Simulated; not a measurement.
# Decaying states in the gap of LuAsO3, part 2 of 4

A new crystal, LuAsO3: structure, gap and complex bands. It is built by putting As for Bi in the LuBiO3 structure of space group R3c, with the volume rescaled by atomic radii. The parent structure comes from the Materials Project.

r2SCAN DFT, plane waves, PAW files (the session's first sound run).

So far. Step 2 (Relaxing the new crystal): The largest force component on a free atom ends at 0.0014 eV/Å.

The structure was built from a prototype and need not be the compound's stable phase.

### 3. Band edges

The energy window and the wavevectors of the next steps follow from the band edges, so these are searched first, off the mesh as well.

input.yaml reads:

```yaml
crystal:
  lattice:
    - [2.9866079534, 1.7243189059, 5.3251889804]
    - [-2.9866079534, 1.7243189059, 5.3251889804]
    - [0.0, -3.4486378117, 5.3251889804]
  atoms:
    - { symbol: Lu, position: [0.7803516127, 0.7803516127, 0.7803516127] }
    - { symbol: Lu, position: [0.2803516127, 0.2803516127, 0.2803516127] }
    - { symbol: As, position: [0.9582784715, 0.9582784715, 0.9582784715] }
    - { symbol: As, position: [0.4582784715, 0.4582784715, 0.4582784715] }
    - { symbol: O, position: [1.0374626269, 0.0375650806, 0.6079322084] }
    - { symbol: O, position: [0.5374626269, 0.1079322084, 0.5375650806] }
    - { symbol: O, position: [0.5375650806, 0.5374626269, 0.1079322084] }
    - { symbol: O, position: [0.6079322084, 1.0374626269, 0.0375650806] }
    - { symbol: O, position: [0.0375650806, 0.6079322084, 1.0374626269] }
    - { symbol: O, position: [0.1079322084, 0.5375650806, 0.5374626269] }
kpoints:
  mp_grid: { grid: [6, 6, 6] }
  band_path: { path: [VBM, CBM], npoints: 30 }
scf:
  occupations: { method: fixed }
hamiltonian:
  xc: r2scan
output:
  eigenvalues: true
  write_potential: true
  write_density: true
  volumetric_format: npy
```

Launch:

```
$ dft run input.yaml --threads 2 --pin off --max-ram 4096MiB --backend cpu --events-out ev --progress --plain --runs-dir out
```

Numbers of over 12 decimals in the logs are rounded to 6 here.

The log of the run:

```text
[...]
Crystal: 10 atoms, lattice volume = 164.544 Å³
Basis set: ecut = 500 eV, 4165 PW (Γ), exchange–correlation on 192×192×192 points (64 copies of the dense FFT grid, shifted against one another)
Bands: 70, of which v1, the nominal top of the filled ones, is band 58 counted from 1 (57 counted from 0)
Symmetry: 6 space group operations
[...]
k-points: 32 of 216 (time reversal used)
[...]
SCF iter   1: F=—  HF=-42637.962093 eV  |F-HF|=—  |Δ(HF+E_count)|=         —  Δρ=8.43e-3  dr2=8.11e-2  dr2_τ=4.63e-1  ethr=1.77e-3  ⟨swp⟩=4.8  Hψ=7919  notcnv=0  defer=292
[...]
SCF iter   9: F=-42638.113117 eV  HF=-42638.113117 eV  |F-HF|=2.42e-9  |Δ(HF+E_count)|=   3.62e-8  Δρ=4.55e-6  dr2=3.56e-8  dr2_τ=3.21e-9  ethr=8.62e-11  ⟨swp⟩=10.0  Hψ=9715  notcnv=0
SCF 1 converged in 9 iterations: F = -42638.113117 eV  dr2 = 3.56e-8
[...]
NSCF: frozen V_eff on 32 k-points
[...]
SCF converged after 9 iterations
Free energy (F): -42638.113117 eV
[...]
Internal energy: -42638.113117 eV  (E = F + TS)
E sigma→0 (E₀):  -42638.113117 eV
Fermi energy:    6.386882 eV
[...]
--- Band table (eV; the first three rows and the last of 32) ---
  k-point 0: bands = [... 54 lower, 5.7558, 5.7969, 5.9872, 6.3218, 11.8757, 11.8757, 12.8942, 13.3822, ... 8 higher]
  k-point 1: bands = [... 54 lower, 5.9009, 5.9330, 6.0611, 6.2341, 11.7032, 11.9999, 12.8226, 13.1457, ... 8 higher]
  k-point 2: bands = [... 54 lower, 5.7589, 6.0247, 6.1953, 6.2928, 11.5605, 12.2141, 12.3085, 13.0158, ... 8 higher]
  k-point 31: bands = [... 54 lower, 6.0860, 6.0860, 6.1429, 6.1429, 12.0295, 12.0295, 12.3309, 12.3309, ... 8 higher]
```

Wall time 3 min (2 threads of Arm Neoverse V1, shared host); peak memory 0.98 GiB.

This step gave:

```yaml
fermi_energy: 6.387 eV
gap_on_the_k_mesh: 4.620 eV
gap_on_path: 4.619 eV, by band count; negative where bands overlap
direct_gap_on_path: 4.778 eV
edge_places_on_path: 0, 1.005 1/A along the path
```

The electronic bands at the labelled points (eV, zero at the Fermi level (highest filled level under fixed occupations); v1 is the highest filled band, c1 the lowest empty one):

| point | v4 | v3 | v2 | v1 | c1 | c2 | c3 | c4 |
| --- | --- | --- | --- | --- | --- | --- | --- | --- |
| VBM | -0.75 | -0.70 | -0.05 | 0.00 | 5.19 | 5.26 | 6.30 | 6.33 |
| CBM | -0.58 | -0.57 | -0.22 | -0.16 | 4.62 | 5.82 | 6.16 | 6.35 |

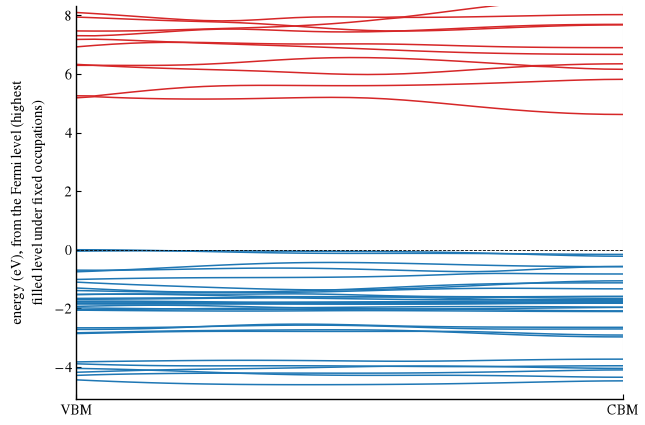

Electronic bands along the path; lines of filled and empty bands in two colours.

The searched edges give 4.62 eV, as on the mesh.

### 4. Decaying states in the gap, plane (101)

This step: r2SCAN DFT, plane waves, PAW files; complex bands by layer matching along the plane's normal.

The same crystal is laid in a cell whose first two vectors span the (101) plane (indices of the standard conventional cell, whose axes can be ordered otherwise than in the bulk input). At fixed energy and wavevector in the plane the solver finds all kz, real and complex. A few wavevectors are listed, (0, 0) and (-0.5, 0) in units of the plane's reciprocal vectors; the slowest state needn't be among them.

input.yaml reads:

```yaml
crystal:
  lattice:
    - [6.344347124, 0.0, 0.0]
    - [2.81189755, 5.269965886, 0.0]
    - [2.81189755, 1.884810361, 4.921385002]
  atoms:
    - { symbol: Lu, position: [0.3410548381, 0.2196483873, 0.2196483873] }
    - { symbol: Lu, position: [0.8410548381, 0.7196483873, 0.7196483873] }
    - { symbol: As, position: [0.8748354145, 0.0417215285, 0.0417215285] }
    - { symbol: As, position: [0.3748354145, 0.5417215285, 0.5417215285] }
    - { symbol: O, position: [0.6829599159, 0.9624349194, 0.3920677916] }
    - { symbol: O, position: [0.1829599159, 0.8920677916, 0.4624349194] }
    - { symbol: O, position: [0.1829599159, 0.4625373731, 0.8920677916] }
    - { symbol: O, position: [0.6829599159, 0.9625373731, 0.9624349194] }
    - { symbol: O, position: [0.6829599159, 0.3920677916, 0.9625373731] }
    - { symbol: O, position: [0.1829599159, 0.4624349194, 0.4625373731] }
kpoints:
  mp_grid: { grid: [6, 6, 6] }
scf:
  occupations: { method: fixed }
hamiltonian:
  xc: r2scan
output:
  eigenvalues: true
  transmission:
    leads: [[0, 0]]
    kpoints: [[0.0, 0.0], [-0.5, 0.0]]
    e_range: [-1.0, 5.62]
    de: 0.13
```

The log of the run:

```text
[...]
Crystal: 10 atoms, lattice volume = 164.544 Å³
Basis set: ecut = 500 eV, 4165 PW (Γ), exchange–correlation on 192×180×180 points (64 copies of the dense FFT grid, shifted against one another)
Bands: 70, of which v1, the nominal top of the filled ones, is band 58 counted from 1 (57 counted from 0)
Symmetry: 6 space group operations
[...]
k-points: 32 of 216 (time reversal used)
[...]
SCF iter   1: F=—  HF=-42637.962135 eV  |F-HF|=—  |Δ(HF+E_count)|=         —  Δρ=8.43e-3  dr2=8.12e-2  dr2_τ=4.63e-1  ethr=1.77e-3  ⟨swp⟩=4.8  Hψ=7927  notcnv=0  defer=293
[...]
SCF iter   9: F=-42638.113117 eV  HF=-42638.113117 eV  |F-HF|=2.41e-9  |Δ(HF+E_count)|=   3.68e-8  Δρ=4.55e-6  dr2=3.57e-8  dr2_τ=3.21e-9  ethr=8.62e-11  ⟨swp⟩=9.9  Hψ=9772  notcnv=0
SCF 1 converged in 9 iterations: F = -42638.113117 eV  dr2 = 3.57e-8
[...]
transmission: 9 of 18 steps passed
transmission: 18 of 18 steps passed
SCF converged after 9 iterations
Free energy (F): -42638.113117 eV
[...]
Internal energy: -42638.113117 eV  (E = F + TS)
E sigma→0 (E₀):  -42638.113117 eV
Fermi energy:    6.386882 eV
[...]
--- Band table (eV; the first three rows and the last of 32) ---
  k-point 0: bands = [... 54 lower, 5.7558, 5.7969, 5.9872, 6.3218, 11.8757, 11.8757, 12.8942, 13.3822, ... 8 higher]
  k-point 1: bands = [... 54 lower, 5.9009, 5.9330, 6.0611, 6.2341, 11.7032, 11.9999, 12.8226, 13.1457, ... 8 higher]
  k-point 2: bands = [... 54 lower, 5.7589, 6.0247, 6.1953, 6.2928, 11.5605, 12.2141, 12.3085, 13.0158, ... 8 higher]
  k-point 31: bands = [... 54 lower, 6.0860, 6.0860, 6.1429, 6.1429, 12.0295, 12.0295, 12.3309, 12.3309, ... 8 higher]
--- Transmission ---
  basis      : 351 plane waves across, 9 finite elements along
  points     : 2, as listed
  energies   : 51 from -1.000000 to 5.500000 eV about the Fermi level, 0.130000 eV apart; the leads are filled to 2.309874 eV, and channels, transmission and decay are at 2.250000 eV
  crystal 0  : Lu2O6As2, at the sites [0, 0], period 4.9214 Å: whole cells are its period
    offset         : up to 0.0000 Å between an atom of the period and one for which it stands
    channels       : 0.000000e0 a spin
    conductance    : none, the energies end too early or step too widely for 300 K: set another output.transmission.e_range or a lower de, or, where they end at an eighth of basis.ecutwfc, a higher one
    slowest decay  : 0.5924 /Å at (0.0000, 0.0000)
```

It took 3.3 min on 2 threads; peak memory 1.6 GiB.

This step gave:

| Item | Value |
| --- | --- |
| level to which the leads are filled | 2.310 eV from the Fermi level |
| decay constant at the filling level, zone centre | 0.5924 Å⁻¹ |
| decay constant at the filling level, slowest listed point | 0.5924 Å⁻¹ |

K parallel (0, 0); values up to 1.5 1/Å, a degenerate pair printed once or twice; energies at which all values exceed this have no row. Im kz of the slowest decaying states against energy, zero at the highest filled level on the SCF mesh:

| energy (eV) | decay 1 (Å⁻¹) | decay 2 (Å⁻¹) | decay 3 (Å⁻¹) | decay 4 (Å⁻¹) |
| --- | --- | --- | --- | --- |
| -1.000 | 0.274 | 0.324 | 0.406 | 0.412 |
| -0.480 | 0.320 | 0.485 | 0.642 | 0.705 |
| 0.040 | 0.168 | 0.221 | 0.458 | 0.580 |
| 0.560 | 0.432 | 0.479 | 0.568 | 0.641 |
| 0.950 | 0.509 | 0.570 | 0.619 | 0.674 |
| 1.470 | 0.560 | 0.646 | 0.666 | 0.706 |
| 1.990 | 0.586 | 0.695 | 0.698 | 0.729 |
| 2.510 | 0.596 | 0.719 | 0.721 | 0.725 |
| 3.030 | 0.595 | 0.696 | 0.737 | 0.743 |
| 3.550 | 0.581 | 0.643 | 0.671 | 0.743 |
| 3.940 | 0.562 | 0.593 | 0.668 | 0.681 |
| 4.460 | 0.457 | 0.511 | 0.617 | 0.682 |
| 4.980 | 0.233 | 0.385 | 0.614 | 0.664 |
| 5.500 | 0.0454 | 0.577 | 0.589 | 0.635 |

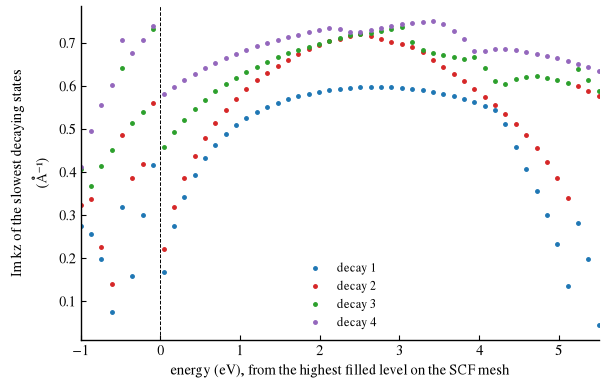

Im kz of the slowest decaying states against energy.

K parallel (-0.5, 0); values up to 1.5 1/Å, a degenerate pair printed once or twice; energies at which all values exceed this have no row. The Im kz of the slowest decaying states by energy, zero at the highest filled level on the SCF mesh:

| energy (eV) | decay 1 (Å⁻¹) | decay 2 (Å⁻¹) | decay 3 (Å⁻¹) | decay 4 (Å⁻¹) |
| --- | --- | --- | --- | --- |
| -1.00 | 0.230 | 0.315 | 0.362 | 0.404 |
| 0.04 | 0.319 | 0.428 | 0.534 | 0.608 |
| 0.95 | 0.530 | 0.664 | 0.696 | 0.700 |
| 1.99 | 0.610 | 0.647 | 0.678 | 0.766 |
| 3.03 | 0.548 | 0.593 | 0.629 | 0.791 |
| 3.94 | 0.375 | 0.512 | 0.608 | 0.797 |
| 4.98 | 0.349 | 0.526 | 0.705 | 0.723 |

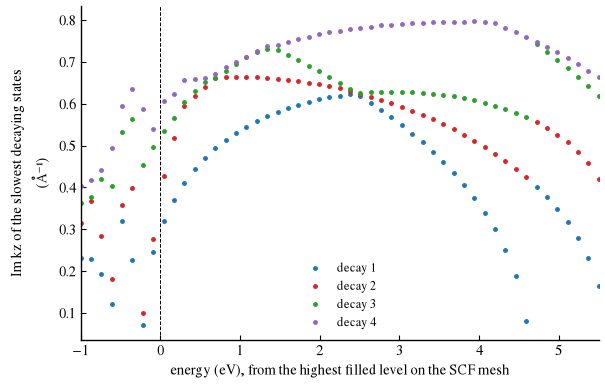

Im kz of the slowest decaying states against energy.

At the listed wavevectors the last open channel is at -0.09 eV and the next at +4.72 eV on the grid. At +2.25 eV, the grid energy nearest the filling level (the middle of the gap on the SCF mesh), the slowest state at the listed wavevectors decays with κ = 0.592 Å⁻¹, its amplitude falling by e over 1.7 Å. Through 1 nm of this crystal that state's transmission falls by exp(−2 × 0.592 Å⁻¹ × 10 Å) = 7.2e-6.

### 5. Decay over the two-dimensional zone

The listed points could miss the slowest state, so one energy near mid-gap is solved on a mesh of 8×8.

Changes to input.yaml since step 4:

```diff
@@ -24,6 +24,2 @@
   eigenvalues: true
-  transmission:
-    leads: [[0, 0]]
-    kpoints: [[0.0, 0.0], [-0.5, 0.0]]
-    e_range: [-1.0, 5.62]
-    de: 0.13
+  transmission: { leads: [[0, 0]], kmesh: [8, 8], e_range: [2.31, 2.32], de: 0.05 }
```

The log of the run:

```text
[...]
Crystal: 10 atoms, lattice volume = 164.544 Å³
Basis set: ecut = 500 eV, 4165 PW (Γ), exchange–correlation on 192×180×180 points (64 copies of the dense FFT grid, shifted against one another)
Bands: 70, of which v1, the nominal top of the filled ones, is band 58 counted from 1 (57 counted from 0)
Symmetry: 6 space group operations
[...]
k-points: 32 of 216 (time reversal used)
[...]
SCF iter   1: F=—  HF=-42637.962135 eV  |F-HF|=—  |Δ(HF+E_count)|=         —  Δρ=8.43e-3  dr2=8.12e-2  dr2_τ=4.63e-1  ethr=1.77e-3  ⟨swp⟩=4.8  Hψ=7927  notcnv=0  defer=293
[...]
SCF iter   9: F=-42638.113117 eV  HF=-42638.113117 eV  |F-HF|=2.41e-9  |Δ(HF+E_count)|=   3.68e-8  Δρ=4.55e-6  dr2=3.57e-8  dr2_τ=3.21e-9  ethr=8.62e-11  ⟨swp⟩=9.9  Hψ=9772  notcnv=0
SCF 1 converged in 9 iterations: F = -42638.113117 eV  dr2 = 3.57e-8
[...]
transmission: 36 of 189 steps passed
transmission: 54 of 189 steps passed
[...]
transmission: 189 of 189 steps passed
SCF converged after 9 iterations
Free energy (F): -42638.113117 eV
[...]
Internal energy: -42638.113117 eV  (E = F + TS)
E sigma→0 (E₀):  -42638.113117 eV
Fermi energy:    6.386882 eV
[...]
--- Band table (eV; the first three rows and the last of 32) ---
  k-point 0: bands = [... 54 lower, 5.7558, 5.7969, 5.9872, 6.3218, 11.8757, 11.8757, 12.8942, 13.3822, ... 8 higher]
  k-point 1: bands = [... 54 lower, 5.9009, 5.9330, 6.0611, 6.2341, 11.7032, 11.9999, 12.8226, 13.1457, ... 8 higher]
  k-point 2: bands = [... 54 lower, 5.7589, 6.0247, 6.1953, 6.2928, 11.5605, 12.2141, 12.3085, 13.0158, ... 8 higher]
  k-point 31: bands = [... 54 lower, 6.0860, 6.0860, 6.1429, 6.1429, 12.0295, 12.0295, 12.3309, 12.3309, ... 8 higher]
--- Transmission ---
  basis      : 351 plane waves across, 9 finite elements along
  points     : 21, standing for a mesh of 8 x 8
  energies   : 1 from 2.310000 to 2.310000 eV about the Fermi level; the leads are filled to 2.309874 eV, and channels, transmission and decay are at 2.310000 eV
  crystal 0  : Lu2O6As2, at the sites [0, 0], period 4.9214 Å: whole cells are its period
[...]
channels       : 0.000000e0 a spin
    conductance    : none, crystal 0 has no channel at the energies, or these end too early or step too widely for 300 K: set another output.transmission.e_range or a lower de, or, where they end at an eighth of basis.ecutwfc, a higher one
    slowest decay  : 0.5826 /Å at (0.0000, 0.5000)
```

It took 2.9 min on 2 threads; peak memory 1.6 GiB.

Numbers from this step:

```yaml
least_decay_constant_on_the_mesh: 0.5826 Å⁻¹
```

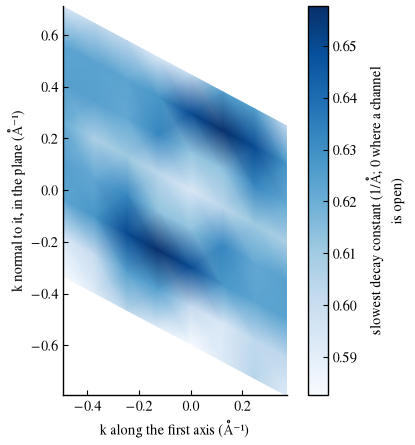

Slowest decay constant (1/Å; 0 where a channel is open) over k1 and k2. At 2.3100 eV from the Fermi level.

The least value on the mesh is 0.583 Å⁻¹ at +2.31 eV. At that energy the listed points give about 0.593 Å⁻¹ by interpolation, so the mesh holds no clearly slower state.

### 6. Decaying states in the gap, plane (001)

The same for the (001) plane, at (0, 0) and (-0.5, 0), to see how the decay depends on direction.

input.yaml reads:

```yaml
crystal:
  lattice:
    - [5.973215907, 0.0, 0.0]
    - [2.986607953, 5.172956718, 0.0]
    - [2.986607953, -1.724318906, 5.32518898]
  atoms:
    - { symbol: Lu, position: [0.5607032254, 0.2196483873, 0.6589451619] }
    - { symbol: Lu, position: [0.5607032254, 0.7196483873, 0.1589451619] }
    - { symbol: As, position: [0.916556943, 0.0417215285, 0.1251645855] }
    - { symbol: As, position: [0.916556943, 0.5417215285, 0.6251645855] }
    - { symbol: O, position: [0.0750277075, 0.9624349194, 0.3170400841] }
    - { symbol: O, position: [0.6453948353, 0.8920677916, 0.8170400841] }
    - { symbol: O, position: [0.0750277075, 0.4625373731, 0.8170400841] }
    - { symbol: O, position: [0.6453948353, 0.9625373731, 0.3170400841] }
    - { symbol: O, position: [0.645497289, 0.3920677916, 0.3170400841] }
    - { symbol: O, position: [0.645497289, 0.4624349194, 0.8170400841] }
kpoints:
  mp_grid: { grid: [6, 6, 6] }
scf:
  occupations: { method: fixed }
hamiltonian:
  xc: r2scan
output:
  eigenvalues: true
  transmission:
    leads: [[0, 0]]
    kpoints: [[0.0, 0.0], [-0.5, 0.0]]
    e_range: [-1.0, 5.62]
    de: 0.17
```

The log of the run:

```text
[...]
Crystal: 10 atoms, lattice volume = 164.544 Å³
Basis set: ecut = 500 eV, 4165 PW (Γ), exchange–correlation on 180×180×192 points (64 copies of the dense FFT grid, shifted against one another)
Bands: 70, of which v1, the nominal top of the filled ones, is band 58 counted from 1 (57 counted from 0)
Symmetry: 6 space group operations
[...]
k-points: 32 of 216 (time reversal used)
[...]
SCF iter   1: F=—  HF=-42637.962211 eV  |F-HF|=—  |Δ(HF+E_count)|=         —  Δρ=8.43e-3  dr2=8.12e-2  dr2_τ=4.63e-1  ethr=1.77e-3  ⟨swp⟩=4.8  Hψ=7922  notcnv=0  defer=295
[...]
SCF iter   9: F=-42638.113117 eV  HF=-42638.113117 eV  |F-HF|=2.06e-9  |Δ(HF+E_count)|=   3.64e-8  Δρ=4.53e-6  dr2=3.55e-8  dr2_τ=3.20e-9  ethr=8.62e-11  ⟨swp⟩=9.9  Hψ=9808  notcnv=0
SCF 1 converged in 9 iterations: F = -42638.113117 eV  dr2 = 3.55e-8
[...]
transmission: 10 of 20 steps passed
transmission: 20 of 20 steps passed
SCF converged after 9 iterations
Free energy (F): -42638.113117 eV
[...]
Internal energy: -42638.113117 eV  (E = F + TS)
E sigma→0 (E₀):  -42638.113117 eV
Fermi energy:    6.386883 eV
[...]
--- Band table (eV; the first three rows and the last of 32) ---
  k-point 0: bands = [... 54 lower, 5.7558, 5.7969, 5.9872, 6.3218, 11.8757, 11.8757, 12.8942, 13.3822, ... 8 higher]
  k-point 1: bands = [... 54 lower, 5.7911, 5.8741, 6.0068, 6.2964, 11.9228, 11.9228, 12.5031, 13.1066, ... 8 higher]
  k-point 2: bands = [... 54 lower, 5.9759, 6.0255, 6.0623, 6.2294, 12.0357, 12.0681, 12.0681, 12.4846, ... 8 higher]
  k-point 31: bands = [... 54 lower, 5.6593, 5.6593, 6.3631, 6.3631, 11.6015, 11.6015, 12.7019, 12.7019, ... 8 higher]
--- Transmission ---
  basis      : 313 plane waves across, 10 finite elements along
  points     : 2, as listed
[...]
crystal 0  : As2Lu2O6, at the sites [0, 0], period 5.3252 Å: whole cells are its period
[...]
channels       : 0.000000e0 a spin
[...]
slowest decay  : 0.5214 /Å at (0.0000, 0.0000)
```

The job ended after 2.4 min (2 threads; peak memory 1.5 GiB).

This step gave:

| Item | Value |
| --- | --- |
| decay constant at the filling level, zone centre | 0.5214 Å⁻¹ |
| decay constant at the filling level, slowest listed point | 0.5214 Å⁻¹ |

K parallel (0, 0); values up to 1.5 1/Å, a degenerate pair printed once or twice; energies at which all values exceed this have no row. The Im kz of the slowest decaying states by energy, zero at the highest filled level on the SCF mesh:

| energy (eV) | decay 1 (Å⁻¹) | decay 2 (Å⁻¹) | decay 3 (Å⁻¹) | decay 4 (Å⁻¹) |
| --- | --- | --- | --- | --- |
| -1.00 | 0.33 | 0.344 | 0.366 | 0.665 |
| 0.02 | 0.319 | 0.339 | 0.440 | 0.639 |
| 1.04 | 0.509 | 0.588 | 0.658 | 0.748 |
| 2.06 | 0.525 | 0.635 | 0.654 | 0.800 |
| 3.08 | 0.485 | 0.635 | 0.640 | 0.822 |
| 3.93 | 0.420 | 0.607 | 0.617 | 0.807 |
| 4.95 | 0.281 | 0.508 | 0.571 | 0.650 |

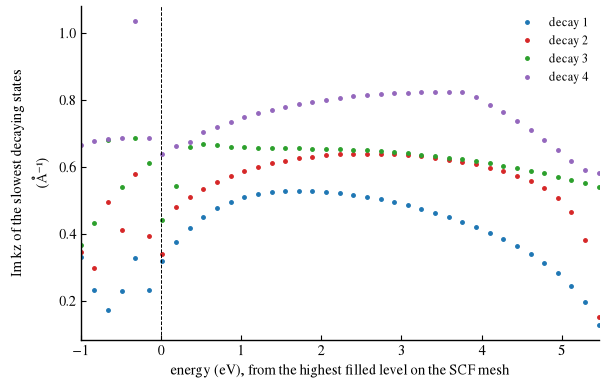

Im kz of the slowest decaying states, plotted against energy.

K parallel (-0.5, 0); values up to 1.5 1/Å, a degenerate pair printed once or twice; energies at which all values exceed this have no row. Im kz of the slowest decaying states against energy, zero at the highest filled level on the SCF mesh:

| energy (eV) | decay 1 (Å⁻¹) | decay 2 (Å⁻¹) | decay 3 (Å⁻¹) | decay 4 (Å⁻¹) |
| --- | --- | --- | --- | --- |
| -1.00 | 0.140 | 0.166 | 0.358 | 0.605 |
| 0.02 | 0.280 | 0.585 | 0.589 | 0.590 |
| 1.04 | 0.626 | 0.65 | 0.729 | 0.734 |
| 2.06 | 0.538 | 0.651 | 0.798 | 0.804 |
| 3.08 | 0.459 | 0.611 | 0.679 | 0.804 |
| 3.93 | 0.345 | 0.549 | 0.605 | 0.763 |
| 4.95 | 0.418 | 0.504 | 0.635 | 0.680 |

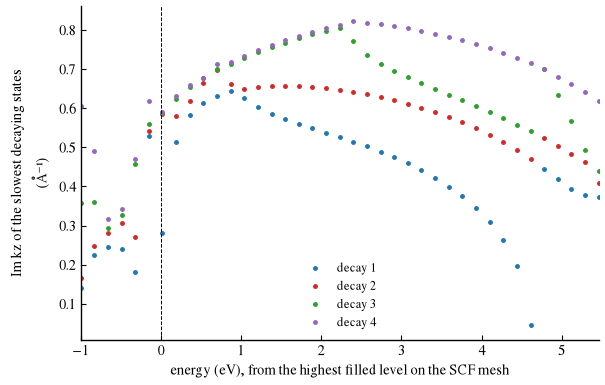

Im kz of the slowest decaying states against energy.

At the listed wavevectors the last open channel is at -0.15 eV and the next at +4.78 eV on the grid. At +2.23 eV, the grid energy nearest the filling level (the middle of the gap on the SCF mesh), the slowest state at the listed wavevectors decays with κ = 0.521 Å⁻¹, its amplitude falling by e over 1.9 Å; the first such run, plane (101), gave 0.592 Å⁻¹.

(Part 2 of 4 ends here.)

[Logs are printed without paths, hosts, clocks, repeated set-up lines and the standing remarks that a program may print on its own settings, such as how far it seeks lower states.]

[Hosts, paths, dates, database ids (printed as entryN), source tags and the programs' standing remarks are cut or masked in the printed files.]

[New means built here by substitution; the compound itself may be known and measured.]
